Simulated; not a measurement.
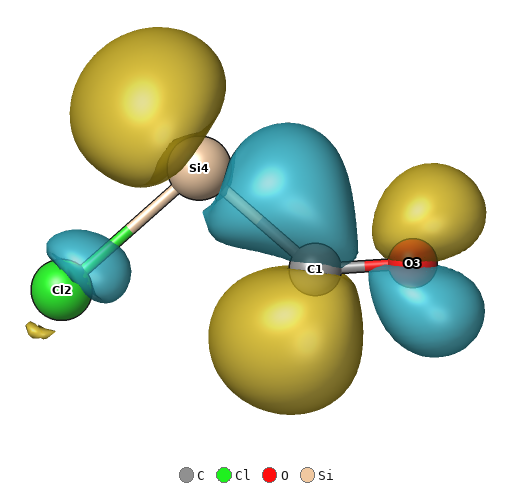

Figure. CClOSi (SMILES [O-]C#[Si]Cl) (charge −1, triplet). The HOMO (α) at ±0.1 Å⁻³ᐟ² (yellow and cyan are the two phases), seen across its widest extent.

Geometry: B3LYP-D3(BJ)/def2-SVPD; the highest occupied orbital lies above zero, a sign that basis and functional describe the outermost electron poorly.

All numbers below come from an electronic-structure code, isolated molecule in a Gaussian basis; Kohn-Sham density functional theory, functional PBE0.

```xyz
4

C    -1.2416   -1.1638   -0.3642
Cl   -1.4227   -3.6733    1.5325
O    -1.1526   -0.2007   -1.0907
Si   -2.6816   -2.2132    0.3212
```

> Describe this orbital and give its energy.

Its weight (Hirshfeld) is mainly on C1 (about 40 %), Si4 (about 30 %) and O3 (about 25 %); it is symmetric in the molecular plane (an in-plane orbital: σ, lone-pair or in-plane π type). Its energy is 0.22 eV.

Cost: the run behind this (4 atoms in its input) took 19 s on one thread of Intel Xeon at 2.5 GHz (Skylake/Cascade Lake). The host was shared, so the time is rough. The program was a development build.
